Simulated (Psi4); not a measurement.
# GeN$_{2}$H$_{4}$F$_{2}$: energy and gradient calculation

GeN$_{2}$H$_{4}$F$_{2}$, computed with r2SCAN/def2-SVP, RKS (Psi4 1.11).

The geometry comes from this level: PBE0-D4/def2-TZVP.

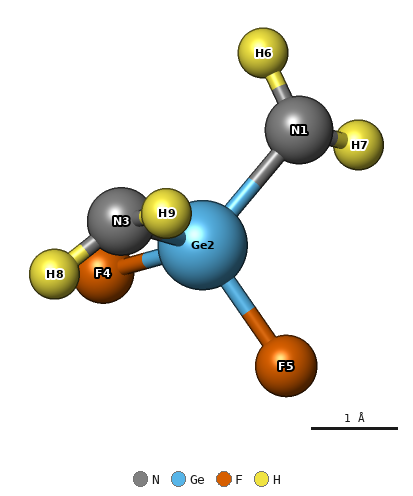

The structure (ball-and-stick view, seen at a tilt; atoms are numbered from 1 in the order of the input). Sticks mark near contacts.

The input (calc.in):
```
memory 1.6 GB

molecule {
  0 1
  N     -0.357200     1.470600    -0.432900
  Ge     0.131100    -0.254300    -0.371100
  N      0.088800    -0.889600     1.305800
  F     -0.830100    -1.356500    -1.291000
  F      1.658800    -0.315400    -1.175700
  H     -1.289100     1.676100    -0.105200
  H     -0.173100     1.942600    -1.305600
  H      0.163500    -1.892200     1.392000
  H      0.695700    -0.427900     1.966600
  symmetry c1
}

set {
  basis                   def2-SVP
  scf_type                df
  scf_initial_accelerator none
}

e, wfn = gradient('r2scan', return_wfn=True)
```

Launch command:
```bash
psi4 calc.in calc.out -n 1
```

What the program printed:
```
Psi4 1.11 release

gradient() will perform analytic gradient computation.

   => Loading Basis Set <=

    Name: DEF2-SVP
    Role: ORBITAL
    Keyword: BASIS

         ---------------------------------------------------------
                                   SCF
                              RKS Reference
                        1 Threads,   1525 MiB Core
         ---------------------------------------------------------

  ==> Geometry <==

    Molecular point group: c1
    Full point group: C1

    Geometry (in Angstrom), charge = 0, multiplicity = 1:

       Center              X                  Y                   Z               Mass
    ------------   -----------------  -----------------  -----------------  -----------------
         N           -0.503557099712     1.756223387278    -0.015345870061    14.003074004430
         GE          -0.015257099712     0.031323387278     0.046454129939    73.921177761000
         N           -0.057557099712    -0.603976612722     1.723354129939    14.003074004430
         F           -0.976457099712    -1.070876612722    -0.873445870061    18.998403162730
         F            1.512442900288    -0.029776612722    -0.758145870061    18.998403162730
         H           -1.435457099712     1.961723387278     0.312354129939     1.007825032230
         H           -0.319457099712     2.228223387278    -0.888045870061     1.007825032230
         H            0.017142900288    -1.606576612722     1.809554129939     1.007825032230
         H            0.549342900288    -0.142276612722     2.384154129939     1.007825032230

  Running in c1 symmetry.

  Rotational constants: A =      0.11816  B =      0.11364  C =      0.10415 [cm^-1]
  Rotational constants: A =   3542.20603  B =   3406.87535  C =   3122.33821 [MHz]
  Nuclear repulsion =  439.085837754621252

  Charge       = 0
  Multiplicity = 1
  Electrons    = 68
  Nalpha       = 34
  Nbeta        = 34

  ==> Algorithm <==

  SCF Algorithm Type is DF.
  DIIS enabled.
  MOM disabled.
  Fractional occupation disabled.
  Guess Type is SAD.
  Energy threshold   = 1.00e-08
  Density threshold  = 1.00e-08
  Integral threshold = 1.00e-12

  ==> Primary Basis <==

  Basis Set: DEF2-SVP
    Blend: DEF2-SVP
    Number of shells: 48
    Number of basis functions: 108
    Number of Cartesian functions: 115
    Spherical Harmonics?: true
    Max angular momentum: 2

  ==> DFT Potential <==

   => LibXC <=

    Version 7.1.2

   => Composite Functional: R2SCAN <=

    r2SCAN Meta-GGA XC Functional  (0.1021/acs.jpclett.0c02405)

    Deriv               =              1
    GGA                 =           TRUE
    Meta                =           TRUE

    Exchange Hybrid     =          FALSE
    MP2 Hybrid          =          FALSE

   => Exchange Functionals <=

    1.0000   XC_MGGA_X_R2SCAN

   => Correlation Functionals <=

    1.0000   XC_MGGA_C_R2SCAN

   => LibXC Density Thresholds  <==

    XC_MGGA_C_R2SCAN:  1.00E-15
    XC_MGGA_X_R2SCAN:  1.00E-11

   => Molecular Quadrature <=

    Radial Scheme          =       TREUTLER
    Pruning Scheme         =           NONE
    Nuclear Scheme         =       TREUTLER

    Blocking Scheme        =         OCTREE
    BS radius alpha        =              1
    Pruning alpha          =              1
    Radial Points          =             75
    Spherical Points       =            302
    Total Points           =         194681
    Total Blocks           =           1515
    Max Points             =            256
    Max Functions          =            106
    Weights Tolerance      =       1.00E-15

   => Loading Basis Set <=

    Name: (DEF2-SVP AUX)
    Role: JKFIT
    Keyword: DF_BASIS_SCF

  ==> Integral Setup <==

  DFHelper Memory: AOs need 0.061 GiB; user supplied 0.085 GiB.
  SCF_SUBTYPE=INCORE selected. In-core MEM_DF algorithm will be used.
  Using in-core AOs.

  ==> MemDFJK: Density-Fitted J/K Matrices <==

    J tasked:                   Yes
    K tasked:                    No
    wK tasked:                   No
    Memory [MiB]:                87
    Algorithm:                 Core
    Schwarz Cutoff:           1E-12
    Mask sparsity (%):       1.3546
    Fitting Condition:        1E-10

   => Auxiliary Basis Set <=

  Basis Set: (DEF2-SVP AUX)
    Blend: DEF2-UNIVERSAL-JKFIT
    Number of shells: 184
    Number of basis functions: 646
    Number of Cartesian functions: 823
    Spherical Harmonics?: true
    Max angular momentum: 5

  Cached 100.0% of DFT collocation blocks in 1.032 [GiB].

  Minimum eigenvalue in the overlap matrix is 1.7201158847E-02.
  Reciprocal condition number of the overlap matrix is 3.6482548671E-03.
    Using symmetric orthogonalization.

  ==> Pre-Iterations <==

  SCF Guess: Superposition of Atomic Densities via on-the-fly atomic UHF (no occupation information).

   -------------------------
    Irrep   Nso     Nmo
   -------------------------
     A        108     108
   -------------------------
    Total     108     108
   -------------------------

  ==> Iterations <==

                           Total Energy        Delta E     RMS |[F,P]|

   @DF-RKS iter SAD: -2384.60290512296979   -2.38460e+03   0.00000e+00
   @DF-RKS iter   1: -2386.66682887081470   -2.06392e+00   2.29963e-02 DIIS
   @DF-RKS iter   2: -2384.73807715749399    1.92875e+00   4.06575e-02 DIIS
   @DF-RKS iter   3: -2388.04398504487972   -3.30591e+00   2.16516e-03 DIIS
   @DF-RKS iter   4: -2388.03896934753766    5.01570e-03   2.44202e-03 DIIS
   @DF-RKS iter   5: -2388.06240483262900   -2.34355e-02   7.21243e-05 DIIS
   @DF-RKS iter   6: -2388.06240116102254    3.67161e-06   7.04865e-05 DIIS
   @DF-RKS iter   7: -2388.06242513733014   -2.39763e-05   9.76462e-06 DIIS
   @DF-RKS iter   8: -2388.06242564139984   -5.04070e-07   7.48434e-07 DIIS
   @DF-RKS iter   9: -2388.06242564432068   -2.92084e-09   1.26429e-07 DIIS
   @DF-RKS iter  10: -2388.06242564439435   -7.36691e-11   3.43351e-08 DIIS
   @DF-RKS iter  11: -2388.06242564440345   -9.09495e-12   4.82333e-09 DIIS
  Energy and wave function converged.

  ==> Post-Iterations <==

   Electrons on quadrature grid:
      Ntotal   =   67.9999115140 ; deviation = -8.849e-05

    Orbital Energies [Eh]
    ---------------------

    Doubly Occupied:

       1A   -398.149543     2A    -49.612674     3A    -44.115630
       4A    -44.115054     5A    -44.114345     6A    -24.459740
       7A    -24.459704     8A    -14.176147     9A    -14.176135
      10A     -6.208518    11A     -4.363881    12A     -4.362188
      13A     -4.359552    14A     -1.194962    15A     -1.184411
      16A     -1.175922    17A     -1.172226    18A     -1.171632
      19A     -1.082367    20A     -1.054301    21A     -0.826053
      22A     -0.808053    23A     -0.522984    24A     -0.473912
      25A     -0.471901    26A     -0.411565    27A     -0.406456
      28A     -0.400174    29A     -0.352710    30A     -0.345173
      31A     -0.341532    32A     -0.335590    33A     -0.257751
      34A     -0.250610

    Virtual:

      35A     -0.002012    36A      0.071499    37A      0.074669
      38A      0.076025    39A      0.130437    40A      0.138524
      41A      0.146028    42A      0.166156    43A      0.218817
      44A      0.352713    45A      0.371220    46A      0.381240
      47A      0.408351    48A      0.455719    49A      0.552988
      50A      0.583308    51A      0.639765    52A      0.673834
      53A      0.709073    54A      0.735013    55A      0.742011
      56A      0.798333    57A      0.801586    58A      0.868932
      59A      0.892639    60A      0.927829    61A      0.951925
      62A      0.957203    63A      0.983438    64A      1.202534
      65A      1.221317    66A      1.253609    67A      1.269426
      68A      1.312230    69A      1.349974    70A      1.399450
      71A      1.433780    72A      1.587908    73A      1.591388
      74A      1.704717    75A      1.725785    76A      1.739618
      77A      1.785333    78A      1.828282    79A      1.879915
      80A      2.106336    81A      2.130555    82A      2.151008
      83A      2.163035    84A      2.254203    85A      2.364077
      86A      2.398803    87A      2.482082    88A      2.535602
      89A      2.596497    90A      2.625199    91A      2.666741
      92A      2.740237    93A      2.750350    94A      2.838203
      95A      3.067331    96A      3.082486    97A      3.089272
      98A      3.102064    99A      3.131027   100A      3.140346
     101A      3.157461   102A      3.202709   103A      3.240401
     104A      3.315208   105A      3.338142   106A      3.396567
     107A      3.457852   108A      3.577541

    Final Occupation by Irrep:
              A
    DOCC [    34 ]
    NA   [    34 ]
    NB   [    34 ]

  @DF-RKS Final Energy: -2388.06242564440345

   => Energetics <=

    Nuclear Repulsion Energy =            439.0858377546212523
    One-Electron Energy =               -4200.1521580479356999
    Two-Electron Energy =                1488.3429267982701276
    DFT Exchange-Correlation Energy =    -115.3390321493588146
    Empirical Dispersion Energy =           0.0000000000000000
    VV10 Nonlocal Energy =                  0.0000000000000000
    Total Energy =                      -2388.0624256444034472

Computation Completed

Properties will be evaluated at   0.000000,   0.000000,   0.000000 [a0]

Properties computed using the SCF density matrix

 Multipole Moments:

 ------------------------------------------------------------------------------------
     Multipole            Electronic (a.u.)      Nuclear  (a.u.)        Total (a.u.)
 ------------------------------------------------------------------------------------

 L = 1.  Multiply by 2.5417464519 to convert [e a0] to [Debye]
 Dipole X            :          1.2288334           -1.4750877           -0.2462542
 Dipole Y            :         -2.5238328            3.0297796            0.5059468
 Dipole Z            :         -3.7405692            4.4905200            0.7499508
 Magnitude           :                                                    0.9375764

 ------------------------------------------------------------------------------------

	total time  =         11 seconds =       0.18 minutes

         ------------------------------------------------------------
                                   SCF GRAD
         ------------------------------------------------------------

  ==> Geometry <==

    Molecular point group: c1
    Full point group: C1

    Geometry (in Angstrom), charge = 0, multiplicity = 1:

       Center              X                  Y                   Z               Mass
    ------------   -----------------  -----------------  -----------------  -----------------
         N           -0.503557099712     1.756223387278    -0.015345870061    14.003074004430
         GE          -0.015257099712     0.031323387278     0.046454129939    73.921177761000
         N           -0.057557099712    -0.603976612722     1.723354129939    14.003074004430
         F           -0.976457099712    -1.070876612722    -0.873445870061    18.998403162730
         F            1.512442900288    -0.029776612722    -0.758145870061    18.998403162730
         H           -1.435457099712     1.961723387278     0.312354129939     1.007825032230
         H           -0.319457099712     2.228223387278    -0.888045870061     1.007825032230
         H            0.017142900288    -1.606576612722     1.809554129939     1.007825032230
         H            0.549342900288    -0.142276612722     2.384154129939     1.007825032230

  Nuclear repulsion =  439.085837754621252

  ==> Basis Set <==

  Basis Set: DEF2-SVP
    Blend: DEF2-SVP
    Number of shells: 48
    Number of basis functions: 108
    Number of Cartesian functions: 115
    Spherical Harmonics?: true
    Max angular momentum: 2

  ==> DFJKGrad: Density-Fitted SCF Gradients <==

    Gradient:                    1
    J tasked:                  Yes
    K tasked:                   No
    wK tasked:                  No
    Integrals threads:           1
    Memory [MiB]:             1144
    Schwarz Cutoff:          1E-12
    Fitting Condition:       1E-10

   => Auxiliary Basis Set <=

  Basis Set: (DEF2-SVP AUX)
    Blend: DEF2-UNIVERSAL-JKFIT
    Number of shells: 184
    Number of basis functions: 646
    Number of Cartesian functions: 823
    Spherical Harmonics?: true
    Max angular momentum: 5

  ==> DFT Potential <==

   => LibXC <=

    Version 7.1.2

   => Composite Functional: R2SCAN <=

    r2SCAN Meta-GGA XC Functional  (0.1021/acs.jpclett.0c02405)

    Deriv               =              1
    GGA                 =           TRUE
    Meta                =           TRUE

    Exchange Hybrid     =          FALSE
    MP2 Hybrid          =          FALSE

   => Exchange Functionals <=

    1.0000   XC_MGGA_X_R2SCAN

   => Correlation Functionals <=

    1.0000   XC_MGGA_C_R2SCAN

   => LibXC Density Thresholds  <==

    XC_MGGA_C_R2SCAN:  1.00E-15
    XC_MGGA_X_R2SCAN:  1.00E-11

   => Molecular Quadrature <=

    Radial Scheme          =       TREUTLER
    Pruning Scheme         =           NONE
    Nuclear Scheme         =       TREUTLER

    Blocking Scheme        =         OCTREE
    BS radius alpha        =              1
    Pruning alpha          =              1
    Radial Points          =             75
    Spherical Points       =            302
    Total Points           =         194681
    Total Blocks           =           1515
    Max Points             =            256
    Max Functions          =            106
    Weights Tolerance      =       1.00E-15

  -Total Gradient:
     Atom            X                  Y                   Z
    ------   -----------------  -----------------  -----------------
       1       -0.005103865013     0.004922000883    -0.003963127805
       2        0.001359138685    -0.002789849715    -0.004109242206
       3        0.004642811825    -0.004075470333     0.005246187006
       4        0.002599392085     0.003563213221     0.002947721278
       5       -0.004488838457     0.000318216820     0.002804618630
       6        0.006433799471    -0.001519682153    -0.002102272827
       7       -0.001207845207    -0.003319458018     0.006050634527
       8       -0.000566681897     0.006978856719    -0.000669840344
       9       -0.004201882998    -0.002981550714    -0.004579604091

	total time  =          3 seconds =       0.05 minutes

    Psi4 run time: 0:00:13.66
```

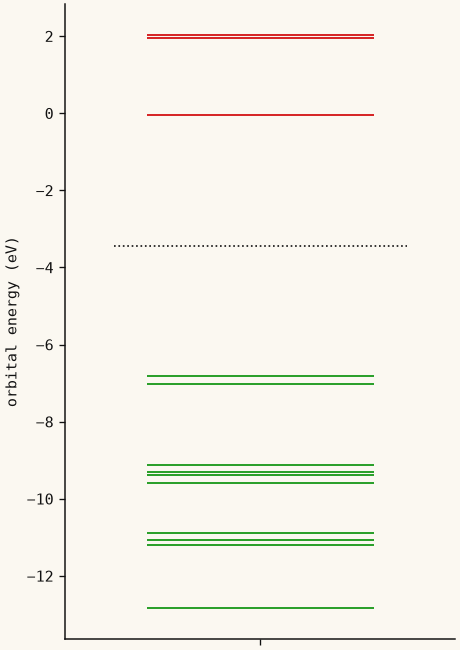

Orbital energies near the frontier; the dotted line parts filled from empty levels, and levels within 0.02 eV of each other stand side by side. Highest filled −6.82 eV, lowest empty −0.05 eV, 6.77 eV apart.

Results in brief:

```json
{"quantity": "outcome", "value": "converged"}
{"quantity": "total energy", "value": "−2388.062426 hartree"}
{"quantity": "basis functions", "value": "108"}
{"quantity": "largest force", "value": "0.418 eV/Å"}
{"quantity": "HOMO", "value": "−6.82 eV"}
{"quantity": "LUMO", "value": "−0.05 eV"}
{"quantity": "dipole moment", "value": "2.38 D"}
{"quantity": "hardware", "value": "1 thread of Intel Xeon (Granite Rapids), 16 GiB of memory available, shared host"}
{"quantity": "wall time", "value": "15 s"}
{"quantity": "peak memory", "value": "1.3 GiB"}
```
